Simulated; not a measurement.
# Run report: EuAg, single-point calculation

- system: EuAg (Pnma, 8 atoms in the cell)
- method: DFT, PBEsol, paw_fr, spin-orbit coupling

The structure was built on a prototype by a generator; it need not be a known phase. The run did not end well. Figures and captions count atoms from 1; the log counts them from 0 in places.

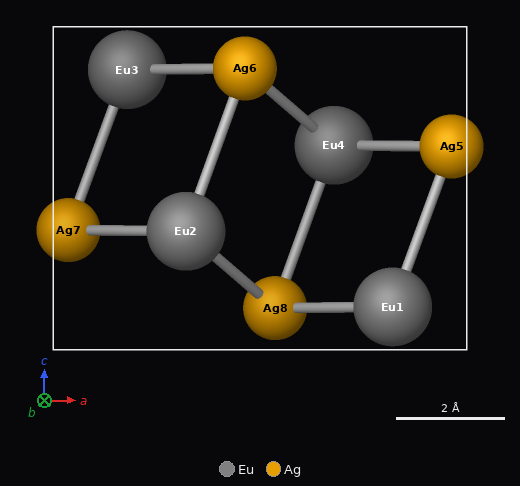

Figure 1. The input geometry (ball-and-stick view of the cell of the calculation, along the b axis; atoms are numbered from 1 in the order of the input). An atom can appear more than once, as a periodic image.

### Input
```yaml
crystal:
  lattice:
    - [7.7016917702, 0.0, 0.0]
    - [0.0, 4.6702381081, 0.0]
    - [0.0, 0.0, 6.0209457468]
  atoms:
    - { symbol: Eu, position: [0.8210249496, 0.25, 0.1329940423], spin: 7.49, spin_axis: [0, 0, 1] }
    - { symbol: Eu, position: [0.3210249496, 0.25, 0.3670059577], spin: 7.49, spin_axis: [0, 0, 1] }
    - { symbol: Eu, position: [0.1789750504, 0.75, 0.8670059577], spin: 7.49, spin_axis: [0, 0, 1] }
    - { symbol: Eu, position: [0.6789750504, 0.75, 0.6329940423], spin: 7.49, spin_axis: [0, 0, 1] }
    - { symbol: Ag, position: [-0.0366230742, 0.25, 0.6292575698] }
    - { symbol: Ag, position: [0.4633769258, 0.25, 0.8707424302] }
    - { symbol: Ag, position: [1.0366230742, 0.75, 0.3707424302] }
    - { symbol: Ag, position: [0.5366230742, 0.75, 0.1292575698] }
basis:
  ecutwfc: 420
kpoints:
  mp_grid: { grid: [4, 8, 6], shift: [0.5, 0.5, 0.5] }
hamiltonian:
  xc: pbesol
  pseudopotentials: { kind: paw_fr }
scf:
  occupations: { method: gaussian, width: 0.05 }
  lower_state_search: "off"
  mixing: { algorithm: msr1, beta: 0.9 }
output:
  forces: true
  eigenvalues: true
  stress: true
magnetization:
  noncollinear: true
  spin_orbit: true
```

Launch command:
```bash
dft run input.yaml --threads 8 --pin off --max-ram 14336MiB --backend cpu --events-out ev --progress --plain --runs-dir out
```

### What the program printed
```
Warning: output.stress: scf.convergence.dr2_threshold = 1e-7 eV (the SCF's general default) is looser than the 8e-10 eV advised for a printed stress (1e-10 eV for each atom of the cell: 8). What an SCF threshold leaves in a stress goes as its square root, and in the free energy as the threshold itself, and one threshold admits the most on a small cell: of the crystals measured, under no hybrid functional and no lock of the moments, on runs that ended without the residual-converged pass, on stresses that held no estimate of that error, the worst erred by over 100 MPa in a component at 1e-7 eV an atom and by under 5 at 1e-10. Set scf.convergence.dr2_threshold to 8e-10 eV or tighter. The threshold is an SCF's pass mark: one that does not reach it within its budget of iterations ends unconverged, or closes short of it on a stop that the run arms, and scf.convergence.dr2_threshold's page says what that costs each kind of run
band count auto-derived: 194, from the close of a first SCF at 174 (N_el = 144.0; filled up to band 144; 174 by the electrons, moments and atoms)
Engine: dft, x86_64-unknown-linux-gnu
Pseudopotentials: kind: paw_fr
Pseudopotential: Eu, paw_fr, valence charge 17, recommended cutoff 420 eV (normal), Eu.paw#standard-fr
Pseudopotential: Ag, paw_fr, valence charge 19, recommended cutoff 420 eV (normal), Ag.paw#standard-fr
Functional definition: PBEsol
  exchange = pbesol_x
  correlation = pbesol_c
Crystal: 8 atoms, lattice volume = 216.566 Å³
Basis set: ecut = 420 eV, 4243 PW (Γ), exchange–correlation on 108×64×90 points (8 copies of the dense FFT grid, shifted against one another)
Bands: 174, of which v1, the nominal top of the filled ones, is band 144 counted from 1 (143 counted from 0)
Symmetry: 4 space group operations + 4 with time reversal
Magnetic group: BNS 62.446 (UNI 544), of the structure as read, at distance tolerance 6.0e-5 Å
k-points: 24 of 192 (time reversal used)
Projection manifold: j_resolved (fully-relativistic pseudo-atomic orbitals)
Non-local potential: Eu, projectors of the file, l = 0: 3, l = 1: 4, l = 2: 4, l = 3: 6
Non-local potential: Ag, projectors of the file, l = 0: 3, l = 1: 4, l = 2: 4, l = 3: 2
PAW form: soft (Blöchl's): semilocal exchange-correlation on the pseudo side does not see the compensation charge
PAW frozen core: Eu, regenerated for the run's functional, and the local potential with it (the file was generated under x = pbe(κ = 0.804, μ = 0.2195149727645171), c = pbe(β = 0.06672455060314922))
PAW frozen core: Ag, regenerated for the run's functional, and the local potential with it (the file was generated under x = pbe(κ = 0.804, μ = 0.2195149727645171), c = pbe(β = 0.06672455060314922))
PAW one-centre angular grid: Eu, 590 points (default); XC on 64 Gauss nodes
PAW one-centre angular grid: Ag, 590 points (default); XC on 96 Gauss nodes
Initial density: superposition of atomic densities (chi_scale 0.1, normalization cell)
Starting moments: Σ|m| = 29.96 μB on 4 of 8 sites
Initial wavefunctions: pseudopotential atomic-orbital guess
Functional: x = pbesol(κ = 0.804, μ = 0.12345679012345678), c = pbesol(β = 0.046)
SCF iter   1: F=—  HF=-64790.925502 eV  |F-HF|=—  |Δ(HF+E_count)|=         —  Δρ=4.51e-1  dr2=3.18e1  dr2_m=1.01e2  ethr=3.10e-3  |M|=3.05e1 ∫|m|=3.12e1 μB  |m|>n=0.0e0 m-floor=0.0e0 τ_xc=1.2e-14 mc-row=0.0e0  β_m=1.00  ⟨swp⟩=7.8  Hψ=19478  notcnv=0
preconditioner: auto → Kerker (q_TF=auto, 2.549 Å⁻¹)  [metal: Δε(μ)=0.011 eV  Ē_g=7.600 eV  σ=0.050 eV  W_gap=0.12  n_scr=56 (ndim 8)  ℏωp=25.7 eV  f_vac=0.000  D(μ)=5.73/eV (n_scr^D=38)]
spin=Noncollinear: Kerker preconditioning applied to the charge; magnetization (m_x, m_y, m_z) channels mix plain (no charge-response kernel on spin).
SCF iter   2: F=—  HF=-64816.793064 eV  |F-HF|=—  |Δ(HF+E_count)|=    2.59e1  Δρ=4.89e-1  dr2=4.68e2  dr2_m=1.04e2  ethr=3.10e-3  |M|=1.52e1 ∫|m|=1.53e1 μB  |m|>n=0.0e0 m-floor=0.0e0 τ_xc=4.0e-3 mc-row=0.0e0  β_m=0.90  ⟨swp⟩=5.9  Hψ=12157  notcnv=0  defer=294
SCF iter   3: F=—  HF=-64799.224206 eV  |F-HF|=—  |Δ(HF+E_count)|=    1.76e1  Δρ=3.36e-1  dr2=9.60e1  dr2_m=5.60e1  ethr=3.10e-3  |M|=2.41e1 ∫|m|=2.42e1 μB  |m|>n=0.0e0 m-floor=0.0e0 τ_xc=5.4e-3 mc-row=0.0e0  β_m=1.00  ⟨swp⟩=4.0  Hψ=10113  notcnv=0  defer=120
SCF iter   4: F=—  HF=-64792.877917 eV  |F-HF|=—  |Δ(HF+E_count)|=    6.35e0  Δρ=2.40e-1  dr2=7.64e0  dr2_m=2.86e1  ethr=3.10e-3  |M|=2.81e1 ∫|m|=2.82e1 μB  |m|>n=0.0e0 m-floor=0.0e0 τ_xc=8.4e-3 mc-row=0.0e0  β_m=1.00  ⟨swp⟩=6.8  Hψ=12854  notcnv=0  defer=270
SCF iter   5: F=—  HF=-64795.765048 eV  |F-HF|=—  |Δ(HF+E_count)|=    2.89e0  Δρ=5.98e-2  dr2=6.74e0  dr2_m=1.71e0  ethr=3.10e-3  |M|=2.85e1 ∫|m|=2.86e1 μB  |m|>n=0.0e0 m-floor=0.0e0 τ_xc=2.4e-3 mc-row=0.0e0  β_m=1.00  ⟨swp⟩=2.2  Hψ=7716  notcnv=0  defer=542
SCF iter   6: F=—  HF=-64794.685987 eV  |F-HF|=—  |Δ(HF+E_count)|=    1.08e0  Δρ=3.91e-2  dr2=3.11e0  dr2_m=6.15e-1  ethr=3.10e-3  |M|=2.85e1 ∫|m|=2.86e1 μB  |m|>n=0.0e0 m-floor=0.0e0 τ_xc=1.2e-3 mc-row=0.0e0  β_m=0.90  ⟨swp⟩=3.0  Hψ=4602  notcnv=0  defer=542
Mixer restart at iter 6: flushing history
spin-set hold released at iteration 6 (site moments contracting): the magnetisation degrees of freedom join the quasi-Newton model from the next iteration; the mixer history was flushed
SCF iter   7: F=—  HF=-64803.971970 eV  |F-HF|=—  |Δ(HF+E_count)|=    9.29e0  Δρ=3.47e-1  dr2=2.27e2  dr2_m=5.96e1  ethr=2.16e-3  |M|=1.93e1 ∫|m|=1.94e1 μB  |m|>n=0.0e0 m-floor=0.0e0 τ_xc=1.5e-3 mc-row=0.0e0  β_m=0.13  ⟨swp⟩=4.7  Hψ=9250  notcnv=0  defer=337  recentre
SCF iter   8: F=—  HF=-64794.710041 eV  |F-HF|=—  |Δ(HF+E_count)|=    9.26e0  Δρ=3.60e-2  dr2=2.64e0  dr2_m=5.36e-1  ethr=2.16e-3  |M|=2.85e1 ∫|m|=2.86e1 μB  |m|>n=0.0e0 m-floor=0.0e0 τ_xc=1.2e-3 mc-row=0.0e0  β_m=0.06  ⟨swp⟩=4.3  Hψ=9335  notcnv=0  defer=303
SCF iter   9: F=—  HF=-64794.606858 eV  |F-HF|=—  |Δ(HF+E_count)|=   1.03e-1  Δρ=2.84e-2  dr2=1.70e0  dr2_m=3.23e-1  ethr=1.83e-3  |M|=2.84e1 ∫|m|=2.85e1 μB  |m|>n=0.0e0 m-floor=0.0e0 τ_xc=1.2e-3 mc-row=0.0e0  β_m=0.07  ⟨swp⟩=2.0  Hψ=4916  notcnv=0  defer=321
SCF iter  10: F=—  HF=-64794.588669 eV  |F-HF|=—  |Δ(HF+E_count)|=   1.82e-2  Δρ=1.77e-2  dr2=7.07e-1  dr2_m=1.20e-1  ethr=1.18e-3  |M|=2.84e1 ∫|m|=2.84e1 μB  |m|>n=0.0e0 m-floor=0.0e0 τ_xc=1.2e-3 mc-row=0.0e0  β_m=0.24  ⟨swp⟩=2.2  Hψ=3810  notcnv=0  defer=338
SCF iter  11: F=—  HF=-64794.672878 eV  |F-HF|=—  |Δ(HF+E_count)|=   8.42e-2  Δρ=9.66e-3  dr2=2.13e-1  dr2_m=4.63e-2  ethr=4.91e-4  |M|=2.83e1 ∫|m|=2.84e1 μB  |m|>n=0.0e0 m-floor=0.0e0 τ_xc=1.7e-3 mc-row=0.0e0  β_m=0.28  ⟨swp⟩=2.1  Hψ=4995  notcnv=0  defer=537
SCF iter  12: F=—  HF=-64794.674295 eV  |F-HF|=—  |Δ(HF+E_count)|=   1.42e-3  Δρ=9.83e-3  dr2=2.06e-1  dr2_m=4.80e-2  ethr=1.48e-4  |M|=2.84e1 ∫|m|=2.84e1 μB  |m|>n=0.0e0 m-floor=0.0e0 τ_xc=1.8e-3 mc-row=0.0e0  β_m=0.23  ⟨swp⟩=1.0  Hψ=3639  notcnv=0  defer=537
SCF iter  13: F=—  HF=-64794.664009 eV  |F-HF|=—  |Δ(HF+E_count)|=   1.03e-2  Δρ=6.60e-3  dr2=8.15e-2  dr2_m=2.16e-2  ethr=1.43e-4  |M|=2.83e1 ∫|m|=2.84e1 μB  |m|>n=0.0e0 m-floor=0.0e0 τ_xc=1.9e-3 mc-row=0.0e0  β_m=0.62  ⟨swp⟩=1.0  Hψ=3639  notcnv=0  defer=537
SCF iter  14: F=—  HF=-64794.662120 eV  |F-HF|=—  |Δ(HF+E_count)|=   1.89e-3  Δρ=5.07e-3  dr2=4.68e-2  dr2_m=1.28e-2  ethr=5.66e-5  |M|=2.83e1 ∫|m|=2.84e1 μB  |m|>n=0.0e0 m-floor=0.0e0 τ_xc=2.0e-3 mc-row=0.0e0  β_m=0.51  ⟨swp⟩=1.0  Hψ=3639  notcnv=0  defer=537
SCF iter  15: F=—  HF=-64794.659391 eV  |F-HF|=—  |Δ(HF+E_count)|=   2.73e-3  Δρ=4.77e-4  dr2=3.05e-4  dr2_m=1.14e-4  ethr=3.25e-5  |M|=2.83e1 ∫|m|=2.84e1 μB  |m|>n=0.0e0 m-floor=0.0e0 τ_xc=2.3e-3 mc-row=0.0e0  β_m=0.65  ⟨swp⟩=2.0  Hψ=4366  notcnv=0  defer=537
SCF iter  16: F=—  HF=-64794.659507 eV  |F-HF|=—  |Δ(HF+E_count)|=   1.16e-4  Δρ=4.69e-4  dr2=3.46e-4  dr2_m=7.67e-5  ethr=2.12e-7  |M|=2.83e1 ∫|m|=2.84e1 μB  |m|>n=0.0e0 m-floor=0.0e0 τ_xc=2.2e-3 mc-row=0.0e0  β_m=0.66  ⟨swp⟩=3.0  Hψ=6474  notcnv=0  defer=537
SCF iter  17: F=—  HF=-64794.659485 eV  |F-HF|=—  |Δ(HF+E_count)|=   2.13e-5  Δρ=2.23e-4  dr2=1.09e-4  dr2_m=2.60e-5  ethr=2.12e-7  |M|=2.83e1 ∫|m|=2.84e1 μB  |m|>n=0.0e0 m-floor=0.0e0 τ_xc=2.2e-3 mc-row=0.0e0  β_m=0.70  ⟨swp⟩=2.0  Hψ=4326  notcnv=0  defer=537
SCF iter  18: F=—  HF=-64794.659507 eV  |F-HF|=—  |Δ(HF+E_count)|=   2.13e-5  Δρ=3.00e-4  dr2=1.76e-4  dr2_m=4.61e-5  ethr=7.54e-8  |M|=2.83e1 ∫|m|=2.84e1 μB  |m|>n=0.0e0 m-floor=0.0e0 τ_xc=2.2e-3 mc-row=0.0e0  β_m=0.56  ⟨swp⟩=1.0  Hψ=3642  notcnv=0  defer=537
SCF iter  19: F=—  HF=-64794.659490 eV  |F-HF|=—  |Δ(HF+E_count)|=   1.66e-5  Δρ=4.93e-5  dr2=6.28e-7  dr2_m=1.27e-6  ethr=7.54e-8  |M|=2.83e1 ∫|m|=2.84e1 μB  |m|>n=0.0e0 m-floor=0.0e0 τ_xc=2.2e-3 mc-row=0.0e0  β_m=0.75  ⟨swp⟩=2.0  Hψ=4501  notcnv=0  defer=537
SCF iter  20: F=—  HF=-64794.659660 eV  |F-HF|=—  |Δ(HF+E_count)|=   1.70e-4  Δρ=5.01e-5  dr2=4.34e-7  dr2_m=1.25e-6  ethr=4.36e-10  |M|=2.83e1 ∫|m|=2.84e1 μB  |m|>n=0.0e0 m-floor=0.0e0 τ_xc=2.2e-3 mc-row=0.0e0  β_m=0.88  ⟨swp⟩=3.0  Hψ=8305  notcnv=0  defer=537
SCF iter  21: F=—  HF=-64794.659660 eV  |F-HF|=—  |Δ(HF+E_count)|=   1.90e-7  Δρ=4.95e-5  dr2=9.62e-7  dr2_m=1.48e-6  ethr=3.02e-10  |M|=2.83e1 ∫|m|=2.84e1 μB  |m|>n=0.0e0 m-floor=0.0e0 τ_xc=2.2e-3 mc-row=0.0e0  β_m=0.62  ⟨swp⟩=2.0  Hψ=6911  notcnv=0  defer=537
SCF iter  22: F=—  HF=-64794.659660 eV  |F-HF|=—  |Δ(HF+E_count)|=   4.71e-7  Δρ=4.95e-5  dr2=3.86e-7  dr2_m=1.34e-6  ethr=3.02e-10  |M|=2.83e1 ∫|m|=2.84e1 μB  |m|>n=0.0e0 m-floor=0.0e0 τ_xc=2.2e-3 mc-row=0.0e0  β_m=0.40  ⟨swp⟩=3.0  Hψ=7069  notcnv=0  defer=537
SCF iter  23: F=—  HF=-64794.659661 eV  |F-HF|=—  |Δ(HF+E_count)|=   5.18e-7  Δρ=4.94e-5  dr2=3.86e-8  dr2_m=1.22e-6  ethr=6.94e-11  |M|=2.83e1 ∫|m|=2.84e1 μB  |m|>n=0.0e0 m-floor=0.0e0 τ_xc=2.2e-3 mc-row=0.0e0  β_m=0.98  ⟨swp⟩=27.9  Hψ=37106  notcnv=0
SCF iter  24: F=—  HF=-64794.659662 eV  |F-HF|=—  |Δ(HF+E_count)|=   9.33e-7  Δρ=4.91e-5  dr2=1.28e-7  dr2_m=1.23e-6  ethr=2.68e-11  |M|=2.83e1 ∫|m|=2.84e1 μB  |m|>n=0.0e0 m-floor=0.0e0 τ_xc=2.2e-3 mc-row=0.0e0  β_m=0.99  ⟨swp⟩=8.8  Hψ=20062  notcnv=0
SCF iter  25: F=—  HF=-64794.659662 eV  |F-HF|=—  |Δ(HF+E_count)|=   3.14e-7  Δρ=4.88e-5  dr2=2.95e-7  dr2_m=1.25e-6  ethr=2.68e-11  |M|=2.83e1 ∫|m|=2.84e1 μB  |m|>n=0.0e0 m-floor=0.0e0 τ_xc=2.2e-3 mc-row=0.0e0  β_m=0.01  ⟨swp⟩=3.0  Hψ=7028  notcnv=0
SCF iter  26: F=—  HF=-64794.659662 eV  |F-HF|=—  |Δ(HF+E_count)|=   1.24e-7  Δρ=4.84e-5  dr2=8.42e-8  dr2_m=1.19e-6  ethr=2.68e-11  |M|=2.83e1 ∫|m|=2.84e1 μB  |m|>n=0.0e0 m-floor=0.0e0 τ_xc=2.2e-3 mc-row=0.0e0  β_m=0.07  ⟨swp⟩=5.6  Hψ=19771  notcnv=0
SCF iter  27: F=—  HF=-64794.659663 eV  |F-HF|=—  |Δ(HF+E_count)|=   1.39e-6  Δρ=4.84e-5  dr2=1.16e-8  dr2_m=1.17e-6  ethr=2.68e-11  |M|=2.83e1 ∫|m|=2.84e1 μB  |m|>n=0.0e0 m-floor=0.0e0 τ_xc=2.2e-3 mc-row=0.0e0  β_m=0.09  ⟨swp⟩=10.3  Hψ=22060  notcnv=0
SCF iter  28: F=—  HF=-64794.659664 eV  |F-HF|=—  |Δ(HF+E_count)|=   9.83e-7  Δρ=4.80e-5  dr2=1.40e-8  dr2_m=1.15e-6  ethr=8.07e-12  |M|=2.83e1 ∫|m|=2.84e1 μB  |m|>n=0.0e0 m-floor=0.0e0 τ_xc=2.2e-3 mc-row=0.0e0  β_m=0.49  ⟨swp⟩=9.4  Hψ=19573  notcnv=0
```

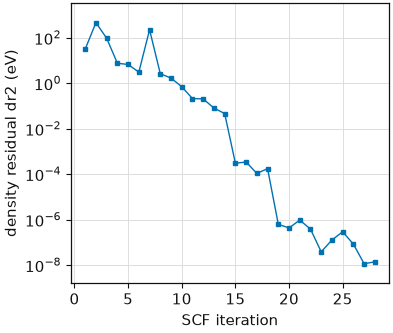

Figure 2. Convergence of the self-consistent field: density residual dr2 against the SCF iteration. The run ended after 28 iterations.

```
Error: SIGTERM received: cancelled by the caller after 28 completed SCF iterations
```

### Outcome

| quantity | value |
| --- | --- |
| outcome | stopped at the time limit |
| space group (tolerance 0.01 Å) | Pnma (62) |
| hardware | 8 threads of Intel Xeon (Sapphire Rapids), 32 GiB of memory available, shared host |
| wall time | 1.7 min (CPU time 13 min) |
| peak memory | 5.9 GiB |

### Diagnosis

Settings chosen away from the usual ones: kpoints.mp_grid.shift set to [0.5, 0.5, 0.5]; hamiltonian.pseudopotentials set to {"kind": "paw_fr"}; magnetization set to {"noncollinear": true, "spin_orbit": true} (from {"spin_polarized": true}); scf.mixing.algorithm set to msr1; scf.mixing.beta set to 0.9. The run was cut off by its time limit, so the output is incomplete. Warnings of the run: the SCF threshold is looser than advised for the printed stress.
